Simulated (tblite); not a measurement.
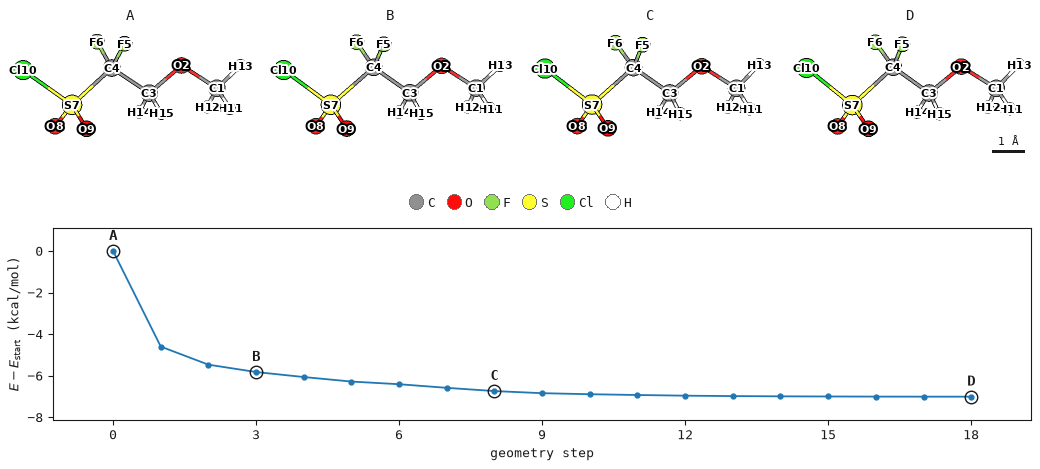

Frames of a relaxation of C$_{3}$H$_{5}$ClF$_{2}$O$_{3}$S, marked on the history of the run. The picture is a ball-and-stick view, seen at a tilt.

The calculation used GFN2-xTB geometry optimisation, gas phase (tblite). 

What happens along the run?

The energy falls by 7.00 kcal/mol in 18 geometry steps. The atom that moves furthest after the best rigid fit is Cl10 (0.14 Å). Largest moves by element: Cl 0.14 Å, O 0.09 Å, H 0.08 Å, F 0.07 Å, C 0.06 Å, S 0.01 Å. Among the contacts that change: C4–S7 1.811 → 1.863 Å, S7–Cl10 2.055 → 2.005 Å, C4–F5 1.375 → 1.336 Å, S7–O9 1.461 → 1.424 Å. Bond angles that change, for instance: C3–C4–F5 109.4° → 114.7°, F5–C4–S7 110.8° → 106.2°, O9–S7–Cl10 104.3° → 108.8°. From step 0 to 3: C4 moves most (0.07 Å), energy −5.82 kcal/mol. From step 3 to 8: Cl10 moves most (0.07 Å), energy −0.92 kcal/mol. From step 8 to 18: Cl10 moves most (0.06 Å), energy −0.27 kcal/mol.
